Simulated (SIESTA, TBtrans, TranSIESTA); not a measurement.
# Ag(111) with the stacking steps -: electron transport, first of a series, part 2 of 4

Aim: the trend of the conductance over a series that starts from Ag(111) with the stacking steps -. The current runs along the third cell vector; the first and last atoms are layers of the leads.

SIESTA 5.4.2, TranSIESTA 5.4.2 and TBtrans 5.4.2; PBE, numerical atomic orbitals (DZP), PseudoDojo norm-conserving files converted to PSML; Green functions with half-infinite leads (the session's first sound run).

So far. Step 2 (The electrode): SIESTA lists orbital radii in bohr. The longest on the lead's atoms, 6.90 bohr, is 3.65 Å, so two such orbitals overlap up to 7.30 Å; the nearest atoms of layers two apart are 9.73 Å apart. The projectors of the pseudopotentials let the Hamiltonian reach a little farther than the overlap. Step 3 (Self-consistent junction, 0 V, 14 atoms, case reversed …): The open region is not held to a fixed charge; it ends 2.7e-4 electron under neutrality, which is small.

### 4. T(E) at 0 V, 14 atoms, case reversed stacking steps 1

This step: PBE, numerical atomic orbitals (DZP), PseudoDojo norm-conserving files converted to PSML; open system by non-equilibrium Green functions (TBtrans 5.4.2).

With the Hamiltonian fixed, the transmission follows on an energy grid along the real axis; no further self-consistency is needed.

TBT.fdf

```
TS.Voltage 0 eV
%block TBT.k
  18 0 0 0.0
  0 18 0 0.0
  0 0 1 0.0
%endblock TBT.k
%block TBT.Contour.line
  from -1.02 eV to 1.02 eV
  delta 0.04 eV
  method mid-rule
%endblock TBT.Contour.line
TBT.T.Bulk true
TBT.DOS.Gf true
TBT.T.Eig 0
TBT.Elecs.Eta 0.0001 eV
%include DEV.fdf
```

Command:

```sh
$ OMP_NUM_THREADS=1 mpirun -n 4 tbtrans TBT.fdf > s0.tbt0.out
```

The log of the run:

```text
[set-up: chosen lines alone; mixer, timer, moment and ruler lines and repeats of a warning are left out throughout]
                           *  WELCOME TO TBtrans  *
reinit: Reading from file TBT.fdf
reinit: System Label: DEV
tbt: Number of transport k-points = 164
tbt: Electronic temperature (reference)             =  300.0000 K
tbt: No applied bias
tbt:           >> Electrodes <<
tbt: >> Left
tbt:   Chemical shift                               =    0.000000 eV
tbt:   Electronic temperature                       =  300.000000 K
tbt:   Electrode self-energy imaginary Eta          =  0.1000E-03 eV
tbt: >> Right
tbt:   Chemical shift                               =    0.000000 eV
tbt:   Electronic temperature                       =  300.000000 K
tbt:   Electrode self-energy imaginary Eta          =  0.1000E-03 eV
ts:              >> TBtrans contour <<
 Left principal cell is perfect!
 Right principal cell is perfect!
Region (8): [A]-device
  [ 4 -- 11 ]
  [ 1 -- 3 ]
  [ 4 -- 6 ]
  [ 12 -- 14 ]
  [ 9 -- 11 ]
Region (5): [TRI] device region
tbt: [memory] sum of electrode and sparse: 4.683 MB
tbt: Estimated file size of DEV.TBT.nc: 8.592 MB
[...]
Currents (ensure entire Fermi function window):
Left -> Right, V [V] / I [A]:  0.00000     V /  0.00000     A
Left -> Right, V [V] / P [W]:  0.00000     V /  0.00000     W
```

The job ended after 53 s (4 MPI ranks of Arm Neoverse V1, shared host; peak memory 0.18 GiB).

This step gave:

```
transmission at the Fermi level : 0.7874
open channels of the lead       : 0.8053
conductance                     : 0.7929 G₀
conductance per area            : 8.24e14 S/m²
```

One spin. Table of transmission by energy, zero at the Fermi level:

| energy (eV) | transmission |
| --- | --- |
| -1.000 | 0.650 |
| -0.800 | 0.660 |
| -0.600 | 0.667 |
| -0.400 | 0.755 |
| -0.200 | 0.786 |
| 0.000 | 0.787 |
| 0.200 | 0.798 |
| 0.400 | 0.801 |
| 0.600 | 0.797 |
| 0.800 | 0.878 |
| 1.000 | 0.879 |

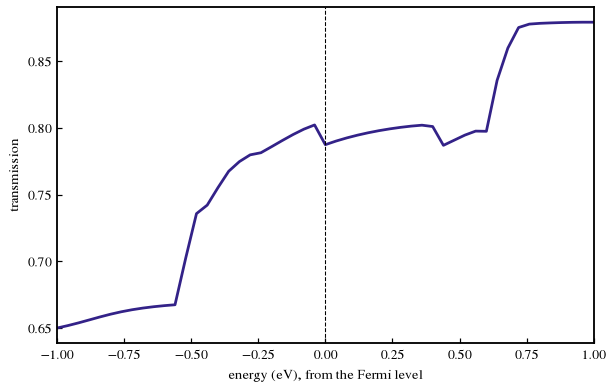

Transmission against energy.

At the mean Fermi level; k in fractions of b1, b2. Transmission by k, the first 40 of 164 rows:

| k1 | k2 | weight | t |
| --- | --- | --- | --- |
| -0.4444 | 2.16e-17 | 0.006173 | 0.9994 |
| -0.3889 | 2.33e-17 | 0.006173 | 0.9999 |
| -0.3333 | 1.79e-17 | 0.006173 | 0.9999 |
| -0.2778 | 2.32e-17 | 0.006173 | 0.9999 |
| -0.2222 | 1.08e-17 | 0.006173 | 0.9999 |
| -0.1667 | 8.97e-18 | 0.006173 | 0.9999 |
| -0.1111 | 5.39e-18 | 0.006173 | 0.9998 |
| -0.05556 | 2.70e-18 | 0.006173 | 2.58e-6 |
| 0 | 0 | 0.003086 | 1.88e-9 |
| 0.5 | -1.28e-17 | 0.003086 | 0.214 |
| -0.4444 | 0.05556 | 0.006173 | 0.7139 |
| -0.3889 | 0.05556 | 0.006173 | 0.9999 |
| -0.3333 | 0.05556 | 0.006173 | 0.9999 |
| -0.2778 | 0.05556 | 0.006173 | 0.9999 |
| -0.2222 | 0.05556 | 0.006173 | 0.9998 |
| -0.1667 | 0.05556 | 0.006173 | 0.9999 |
| -0.1111 | 0.05556 | 0.006173 | 0.9999 |
| -0.05556 | 0.05556 | 0.006173 | 0.9995 |
| 0 | 0.05556 | 0.006173 | 2.58e-6 |
| 0.05556 | 0.05556 | 0.006173 | 2.58e-6 |
| 0.1111 | 0.05556 | 0.006173 | 0.9995 |
| 0.1667 | 0.05556 | 0.006173 | 0.9999 |
| 0.2222 | 0.05556 | 0.006173 | 0.9999 |
| 0.2778 | 0.05556 | 0.006173 | 0.9998 |
| 0.3333 | 0.05556 | 0.006173 | 0.9999 |
| 0.3889 | 0.05556 | 0.006173 | 0.9999 |
| 0.4444 | 0.05556 | 0.006173 | 0.9999 |
| 0.5 | 0.05556 | 0.006173 | 0.7136 |
| -0.4444 | 0.1111 | 0.006173 | 4.03e-14 |
| -0.3889 | 0.1111 | 0.006173 | 0.9963 |
| -0.3333 | 0.1111 | 0.006173 | 0.9999 |
| -0.2778 | 0.1111 | 0.006173 | 0.9999 |
| -0.2222 | 0.1111 | 0.006173 | 0.9998 |
| -0.1667 | 0.1111 | 0.006173 | 0.9998 |
| -0.1111 | 0.1111 | 0.006173 | 0.9999 |
| -0.05556 | 0.1111 | 0.006173 | 0.9999 |
| 0 | 0.1111 | 0.006173 | 0.9998 |
| 0.05556 | 0.1111 | 0.006173 | 0.9995 |
| 0.1111 | 0.1111 | 0.006173 | 0.9998 |
| 0.1667 | 0.1111 | 0.006173 | 0.9999 |

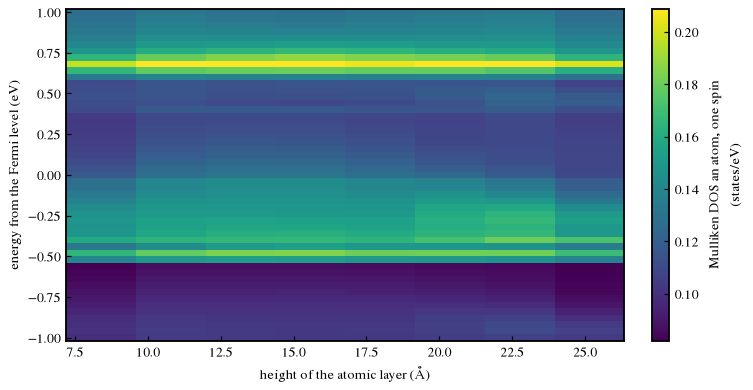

Mulliken DOS an atom, one spin over height of the atomic layer and energy from the Fermi level.

One spin. Table of open channels of the lead by energy, zero at the Fermi level:

| energy (eV) | open channels of the lead |
| --- | --- |
| -1.000 | 0.670 |
| -0.880 | 0.670 |
| -0.760 | 0.670 |
| -0.640 | 0.670 |
| -0.520 | 0.707 |
| -0.400 | 0.781 |
| -0.280 | 0.818 |
| -0.160 | 0.824 |
| -0.040 | 0.824 |
| 0.000 | 0.805 |
| 0.040 | 0.805 |
| 0.160 | 0.805 |
| 0.280 | 0.805 |
| 0.400 | 0.805 |
| 0.520 | 0.805 |
| 0.640 | 0.842 |
| 0.760 | 0.879 |
| 0.880 | 0.879 |
| 1.000 | 0.879 |

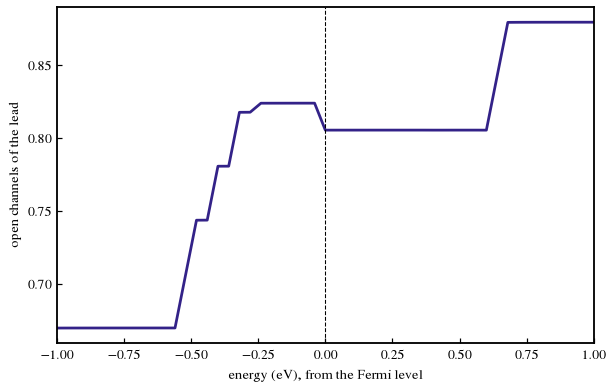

Open channels of the lead against energy.

The density of states, device has structure finer than the step of the table below, so its rows give means over 0.1 eV, whole bins alone (the curve runs from -1 to 1 eV). Peaks (eV: height): -0.48: 1.42, -0.40: 1.34, 0.68: 1.65.

One spin; device region. Table of density of states, device by energy, zero at the Fermi level; means over each step:

| energy (eV) | density of states, device (states/eV) |
| --- | --- |
| -0.9 | 0.820 |
| -0.8 | 0.772 |
| -0.7 | 0.724 |
| -0.6 | 0.716 |
| -0.5 | 1.19 |
| -0.4 | 1.28 |
| -0.3 | 1.24 |
| -0.2 | 1.19 |
| -0.1 | 1.11 |
| 0.0 | 1.01 |
| 0.1 | 0.931 |
| 0.2 | 0.893 |
| 0.3 | 0.870 |
| 0.4 | 0.901 |
| 0.5 | 0.917 |
| 0.6 | 1.14 |
| 0.7 | 1.48 |
| 0.8 | 1.20 |
| 0.9 | 1.09 |

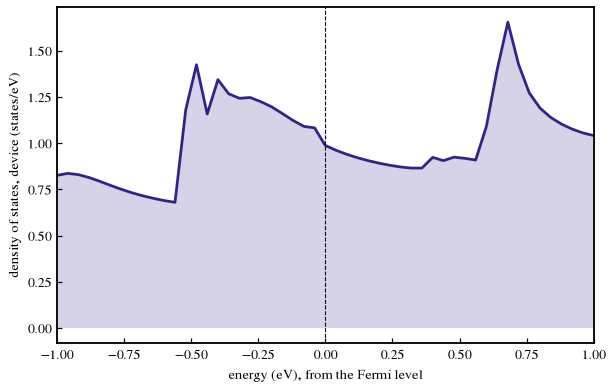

Density of states, device against energy.

The conductance is 0.793 G0. By hand: With G0 = 2e²/h = 77.48 µS, G = 0.793 × 77.48 µS = 61.4 µS, a resistance of 16.3 kΩ a cell. Per area that is a resistance of 0.00121 Ω µm².

### 5. The junction at zero bias, 16 atoms, case reversed stacking steps 2

This step: PBE, numerical atomic orbitals (DZP), PseudoDojo norm-conserving files converted to PSML; open system by non-equilibrium Green functions (TranSIESTA 5.4.2).

System of this step: Ag(111) with the stacking steps - -. The cell holds 16 atoms: 16 Ag. Its edges and angles: a = 2.934 Å, b = 2.934 Å, c = 38.336 Å, α = 90.0°, β = 90.0°, γ = 60.0°. Regions: left electrode layer, 3 atoms (3 Ag); scattering region, 10 atoms (10 Ag); right electrode layer, 3 atoms (3 Ag). The structure's axis is c.

Changed here: reversed stacking steps 2.

DEV.fdf

```
SystemLabel DEV
NumberOfAtoms 16
NumberOfSpecies 1
%block ChemicalSpeciesLabel
  1 47 Ag
%endblock ChemicalSpeciesLabel
LatticeConstant 1.0 Ang
%block LatticeVectors
  2.934493 0.000000 0.000000
  1.467247 2.541346 0.000000
  0.000000 0.000000 38.336058
%endblock LatticeVectors
AtomicCoordinatesFormat Ang
%block AtomicCoordinatesAndAtomicSpecies
  0.000000 0.000000 1.198002 1
  1.467247 0.847115 3.594005 1
  2.934493 1.694230 5.990009 1
  0.000000 0.000000 8.386013 1
  1.467247 0.847115 10.782016 1
  2.934493 1.694230 13.178020 1
  1.467247 0.847115 15.574024 1
  0.000000 0.000000 17.970027 1
  1.467247 0.847115 20.366031 1
  2.934493 1.694230 22.762034 1
  0.000000 0.000000 25.158038 1
  1.467247 0.847115 27.554042 1
  2.934493 1.694230 29.950045 1
  0.000000 0.000000 32.346049 1
  1.467247 0.847115 34.742052 1
  2.934493 1.694230 37.138056 1
%endblock AtomicCoordinatesAndAtomicSpecies
XC.Functional GGA
XC.Authors PBE
PAO.BasisSize DZP
PAO.EnergyShift 0.01 Ry
PAO.SplitNorm 0.15
Mesh.Cutoff 300 Ry
ElectronicTemperature 300 K
Spin non-polarized
MaxSCFIterations 200
SCF.MustConverge true
SCF.DM.Tolerance 0.002
SCF.H.Tolerance 0.03 eV
TS.SCF.DM.Tolerance 0.0001
TS.SCF.H.Tolerance 2.205e-04 Ry
SCF.Mixer.Method Pulay
SCF.Mixer.Weight 0.05
SCF.Mixer.History 10
WriteMullikenPop 1
%block kgrid.MonkhorstPack
  10 0 0 0.0
  0 10 0 0.0
  0 0 2 0.0
%endblock kgrid.MonkhorstPack
%block TS.Elecs
  Left
  Right
%endblock TS.Elecs
%block TS.Elec.Left
  HS ELEC.TSHS
  DM-init bulk
  chemical-potential Left
  semi-inf-direction -A3
  electrode-position 1
  bulk true
  Eta 0.0001 eV
  Out-of-core true
  tbt.Out-of-core false
%endblock TS.Elec.Left
%block TS.Elec.Right
  HS ELEC.TSHS
  DM-init bulk
  chemical-potential Right
  semi-inf-direction +A3
  electrode-position end -1
  bulk true
  Eta 0.0001 eV
  Out-of-core true
  tbt.Out-of-core false
%endblock TS.Elec.Right
%block TS.ChemPots
  Left
  Right
%endblock TS.ChemPots
%block TS.ChemPot.Left
  mu V/2
  contour.eq
    begin
      C-Left
      T-Left
    end
%endblock TS.ChemPot.Left
%block TS.Contour.C-Left
  part circle
  from -110.0 eV + V/2 to -10 kT + V/2
  points 40
  method g-legendre
%endblock TS.Contour.C-Left
%block TS.Contour.T-Left
  part tail
  from prev to inf
  points 10
  method g-fermi
%endblock TS.Contour.T-Left
%block TS.ChemPot.Right
  mu -V/2
  contour.eq
    begin
      C-Right
      T-Right
    end
%endblock TS.ChemPot.Right
%block TS.Contour.C-Right
  part circle
  from -110.0 eV - V/2 to -10 kT - V/2
  points 40
  method g-legendre
%endblock TS.Contour.C-Right
%block TS.Contour.T-Right
  part tail
  from prev to inf
  points 10
  method g-fermi
%endblock TS.Contour.T-Right
TS.Elecs.Neglect.Principal true
TS.Contours.Eq.Pole 2.5 eV
%block TS.Contours.nEq
  neq
%endblock TS.Contours.nEq
%block TS.Contour.nEq.neq
  part line
  from -|V|/2 - 5 kT to |V|/2 + 5 kT
  delta 0.02 eV
  method mid-rule
%endblock TS.Contour.nEq.neq
Diag.ParallelOverK true
SaveElectrostaticPotential true
DM.UseSaveDM true
SolutionMethod transiesta
TS.Voltage 0 eV
TS.SCF.dQ.Converge false
TS.Contours.nEq.Eta 0.005 eV
```

Command:

```sh
$ OMP_NUM_THREADS=1 mpirun -n 4 siesta DEV.fdf > s1.scf0.out
```

The log of the run:

```text
[...]
initatomlists: Number of atoms, orbitals, and projectors:     16   304   288
siesta: k-grid: Number of k-points = 116
ts: Voltage                                         =    0.0000 Volts
Attempting to read DM, EDM from TSDE file... Failed...
Attempting to read DM from file... Failed...
InitMesh: MESH = 30 x 30 x 400 = 360000
[...]
iscf     Eharris(eV)        E_KS(eV)     FreeEng(eV)     dDmax    Ef(eV) dHmax(eV)
[...]
ts-scf:   11   -75799.991712   -75800.003936   -75800.003936  0.000485 -3.257690  0.068378
[...]
ts-scf:   13   -75800.017850   -75800.015075   -75800.015075  0.000112 -3.257690  0.001740
ts-q:   189.726    56.724     0.274    56.724     0.274 -0.235E-02
ts-scf:   14   -75800.013748   -75800.014413   -75800.014413  0.000017 -3.257690  0.001929
[...]
SCF Convergence by DM+H criterion
max |DM_out - DM_in|         :     0.0000165134
max |H_out - H_in|      (eV) :     0.0019294757
     Q(TS) - Q(dev)          :    -0.0023509473
SCF cycle converged after 14 iterations
Total charge                  [Q]  :    303.99765
Excess charge                [dQ]  : -2.35095E-03
siesta:         Total =  -67474.041647
siesta:         Fermi =      -3.257690
Job completed
```

It took 2.5 min on 4 MPI ranks; peak memory 0.9 GiB.

The open region is not held to a fixed charge; it ends 0.0024 electron under neutrality, which is small.

### 6. Transmission at zero bias, 16 atoms, case reversed stacking steps 2

This step: PBE, numerical atomic orbitals (DZP), PseudoDojo norm-conserving files converted to PSML; open system by non-equilibrium Green functions (TBtrans 5.4.2).

TBT.fdf is that of step 4.

Command:

```sh
$ OMP_NUM_THREADS=1 mpirun -n 4 tbtrans TBT.fdf > s1.tbt0.out
```

The log of the run:

```text
[set-up: chosen lines alone; mixer, timer, moment and ruler lines and repeats of a warning are left out throughout]
                           *  WELCOME TO TBtrans  *
reinit: Reading from file TBT.fdf
reinit: System Label: DEV
tbt: Number of transport k-points = 164
tbt: Electronic temperature (reference)             =  300.0000 K
tbt: No applied bias
tbt:           >> Electrodes <<
tbt: >> Left
tbt:   Chemical shift                               =    0.000000 eV
tbt:   Electronic temperature                       =  300.000000 K
[...]
tbt:   Electronic temperature                       =  300.000000 K
tbt:   Electrode self-energy imaginary Eta          =  0.1000E-03 eV
ts:              >> TBtrans contour <<
 Left principal cell is perfect!
 Right principal cell is perfect!
Region (10): [A]-device
  [ 4 -- 13 ]
  [ 1 -- 3 ]
  [ 4 -- 6 ]
  [ 14 -- 16 ]
  [ 11 -- 13 ]
Region (5): [TRI] device region
tbt: [memory] sum of electrode and sparse: 5.213 MB
tbt: Estimated file size of DEV.TBT.nc: 9.805 MB
[...]
Currents (ensure entire Fermi function window):
Left -> Right, V [V] / I [A]:  0.00000     V /  0.00000     A
Left -> Right, V [V] / P [W]:  0.00000     V /  0.00000     W
```

The job ended after 55 s (4 MPI ranks; peak memory 0.18 GiB).

One spin. Transmission against energy, zero at the Fermi level:

| energy (eV) | transmission |
| --- | --- |
| -1.000 | 0.651 |
| -0.880 | 0.658 |
| -0.760 | 0.665 |
| -0.640 | 0.669 |
| -0.520 | 0.703 |
| -0.400 | 0.752 |
| -0.280 | 0.782 |
| -0.160 | 0.800 |
| -0.040 | 0.814 |
| 0.000 | 0.799 |
| 0.040 | 0.801 |
| 0.160 | 0.804 |
| 0.280 | 0.804 |
| 0.400 | 0.800 |
| 0.520 | 0.795 |
| 0.640 | 0.835 |
| 0.760 | 0.876 |
| 0.880 | 0.877 |
| 1.000 | 0.878 |

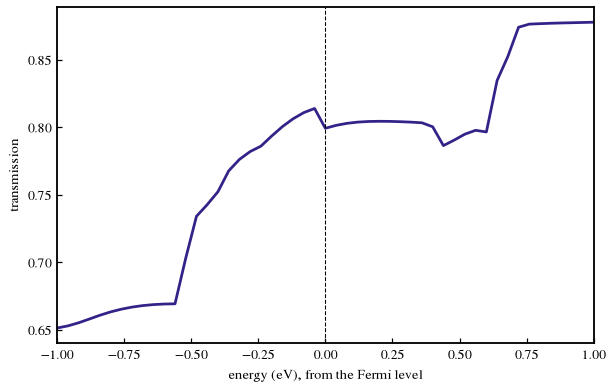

Transmission against energy.

The conductance is 0.804 G0, 1.5 % over that of the case reversed stacking steps 1. Per area that is a resistance of 0.00120 Ω µm².

### 7. Self-consistent junction, 0 V, 15 atoms, case reversed stacking steps 3

This step: PBE, numerical atomic orbitals (DZP), PseudoDojo norm-conserving files converted to PSML; open system by non-equilibrium Green functions (TranSIESTA 5.4.2).

System of this step: Ag(111) with the stacking steps - - -. The cell holds 15 atoms: 15 Ag. Cell: a = 2.934 Å, b = 2.934 Å, c = 35.940 Å, α = 90.0°, β = 90.0°, γ = 60.0°. Regions: left electrode layer, 3 atoms (3 Ag); scattering region, 9 atoms (9 Ag); right electrode layer, 3 atoms (3 Ag). The structure's axis is c.

Changed here: reversed stacking steps 3.

DEV.fdf: that of step 5 with these lines changed.

```diff
@@ -1,3 +1,3 @@
 SystemLabel DEV
-NumberOfAtoms 16
+NumberOfAtoms 15
 NumberOfSpecies 1
@@ -10,3 +10,3 @@
   1.467247 2.541346 0.000000
-  0.000000 0.000000 38.336058
+  0.000000 0.000000 35.940054
 %endblock LatticeVectors
@@ -22,10 +22,9 @@
   0.000000 0.000000 17.970027 1
-  1.467247 0.847115 20.366031 1
-  2.934493 1.694230 22.762034 1
-  0.000000 0.000000 25.158038 1
-  1.467247 0.847115 27.554042 1
-  2.934493 1.694230 29.950045 1
-  0.000000 0.000000 32.346049 1
-  1.467247 0.847115 34.742052 1
-  2.934493 1.694230 37.138056 1
+  2.934493 1.694230 20.366031 1
+  0.000000 0.000000 22.762034 1
+  1.467247 0.847115 25.158038 1
+  2.934493 1.694230 27.554042 1
+  0.000000 0.000000 29.950045 1
+  1.467247 0.847115 32.346049 1
+  2.934493 1.694230 34.742052 1
 %endblock AtomicCoordinatesAndAtomicSpecies
```

Command:

```sh
$ OMP_NUM_THREADS=1 mpirun -n 4 siesta DEV.fdf > s2.scf0.out
```

The log of the run:

```text
[...]
initatomlists: Number of atoms, orbitals, and projectors:     15   285   270
siesta: k-grid: Number of k-points = 116
ts: Voltage                                         =    0.0000 Volts
Attempting to read DM, EDM from TSDE file... Failed...
Attempting to read DM from file... Failed...
InitMesh: MESH = 30 x 30 x 384 = 345600
[...]
iscf     Eharris(eV)        E_KS(eV)     FreeEng(eV)     dDmax    Ef(eV) dHmax(eV)
[...]
ts-scf:   10   -71582.905033   -71582.924893   -71582.924893  0.000406 -3.215737  0.044860
[...]
ts-scf:   12   -71582.902926   -71582.920027   -71582.920027  0.000727 -3.215737  0.005673
ts-q:   170.727    56.724     0.275    56.724     0.275  0.128E-02
ts-scf:   13   -71582.912377   -71582.916392   -71582.916392  0.000063 -3.215737  0.001122
[...]
SCF Convergence by DM+H criterion
max |DM_out - DM_in|         :     0.0000633108
max |H_out - H_in|      (eV) :     0.0011218580
     Q(TS) - Q(dev)          :     0.0012835508
SCF cycle converged after 13 iterations
Total charge                  [Q]  :    285.00128
Excess charge                [dQ]  :  1.28355E-03
siesta:         Total =  -63256.943625
siesta:         Fermi =      -3.215737
Job completed
```

Run time: 2.2 min. Hardware: 4 MPI ranks; peak memory 0.88 GiB.

The open region is not held to a fixed charge; it ends 0.0013 electron over neutrality, which is small.

### 8. Transmission at zero bias, 15 atoms, case reversed stacking steps 3

This step: PBE, numerical atomic orbitals (DZP), PseudoDojo norm-conserving files converted to PSML; open system by non-equilibrium Green functions (TBtrans 5.4.2).

TBT.fdf is that of step 6.

Command:

```sh
$ OMP_NUM_THREADS=1 mpirun -n 4 tbtrans TBT.fdf > s2.tbt0.out
```

The log of the run:

```text
[set-up: chosen lines alone; mixer, timer, moment and ruler lines and repeats of a warning are left out throughout]
                           *  WELCOME TO TBtrans  *
reinit: Reading from file TBT.fdf
reinit: System Label: DEV
tbt: Number of transport k-points = 164
tbt: Electronic temperature (reference)             =  300.0000 K
tbt: No applied bias
tbt:           >> Electrodes <<
tbt: >> Left
tbt:   Chemical shift                               =    0.000000 eV
tbt:   Electronic temperature                       =  300.000000 K
[...]
tbt:   Electronic temperature                       =  300.000000 K
tbt:   Electrode self-energy imaginary Eta          =  0.1000E-03 eV
ts:              >> TBtrans contour <<
 Left principal cell is perfect!
 Right principal cell is perfect!
Region (9): [A]-device
  [ 4 -- 12 ]
  [ 1 -- 3 ]
  [ 4 -- 6 ]
  [ 13 -- 15 ]
  [ 10 -- 12 ]
Region (5): [TRI] device region
tbt: [memory] sum of electrode and sparse: 4.947 MB
tbt: Estimated file size of DEV.TBT.nc: 9.199 MB
[...]
Currents (ensure entire Fermi function window):
Left -> Right, V [V] / I [A]:  0.00000     V /  0.00000     A
Left -> Right, V [V] / P [W]:  0.00000     V /  0.00000     W
```

It took 54 s on 4 MPI ranks; peak memory 0.19 GiB.

One spin. Transmission against energy, zero at the Fermi level:

| energy (eV) | transmission |
| --- | --- |
| -1.000 | 0.649 |
| -0.920 | 0.655 |
| -0.800 | 0.667 |
| -0.720 | 0.669 |
| -0.600 | 0.667 |
| -0.520 | 0.701 |
| -0.400 | 0.752 |
| -0.320 | 0.777 |
| -0.200 | 0.795 |
| -0.120 | 0.813 |
| -0.040 | 0.819 |
| 0.000 | 0.802 |
| 0.120 | 0.801 |
| 0.200 | 0.799 |
| 0.320 | 0.798 |
| 0.400 | 0.796 |
| 0.480 | 0.788 |
| 0.600 | 0.798 |
| 0.720 | 0.875 |
| 0.800 | 0.877 |
| 0.880 | 0.878 |
| 1.000 | 0.879 |

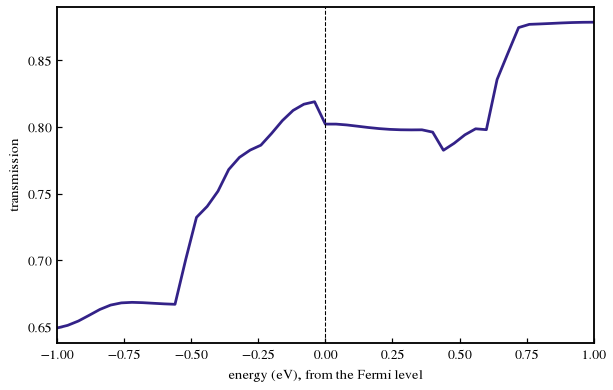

Transmission, plotted against energy.

The conductance is 0.807 G0, 1.8 % over that of the case reversed stacking steps 1. Per area that is a resistance of 0.00119 Ω µm².

(Part 2 of 4 ends here.)

[Logs are printed without paths, hosts, clocks, repeated set-up lines and the standing remarks that a program may print on its own settings, such as how far it seeks lower states.]

[Hosts, paths, dates, database ids (printed as entryN), source tags and the programs' standing remarks are cut or masked in the printed files.]

[The hand estimate by Mott's formula is printed only where it lies within 25 % of the full integral.]
